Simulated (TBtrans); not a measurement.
# Five atomic layers of InAs(001), As-terminated, between Mo(100) leads: one junction, two ways to compute it

The conductance of five atomic layers of InAs(001), As-terminated, between Mo(100) leads, counted for one cell of the surface net, at zero bias, for electrons of each energy, on one geometry (PBE, SIESTA), by DZP basis; SZP basis. SZ, SZP and DZP are atomic-orbital bases of growing size. To fit on one net, parts of the stack are strained in the plane by up to 2.1 %. Spin–orbit coupling is left out. Both spins are treated alike.

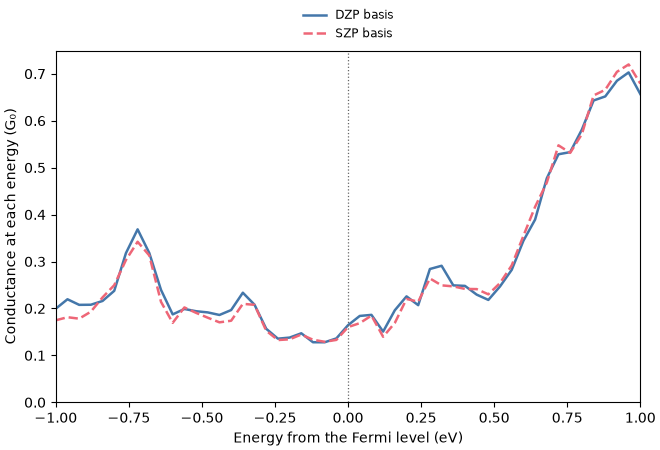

| run | conductance at the Fermi level (G₀ = 2e²/h) |
| --- | --- |
| DZP basis | 0.164 |
| SZP basis | 0.160 |

At the Fermi level the conductances lie within 3 % of each other. Over the whole window the curves differ from the first one by 0.02 (root mean square). The largest difference from the first one anywhere in the window is 0.042 G₀. PBE makes the gap of a semiconductor too small, which as a rule lets too much through.

Measured cost of this study's runs, whether or not they are used above (TBtrans, transmission, PBE, In2Mo26As3, 31 atoms, k-mesh 6×6×2, transverse mesh 12×12), all on 4 MPI ranks of Intel Xeon Platinum 8488C (Sapphire Rapids), shared host:

| basis | wall time |
| --- | --- |
| DZP | 4.1 min |
| SZP | 88 s |

Each time is that of one step. Some steps read the files of earlier runs, which need not all be listed here.
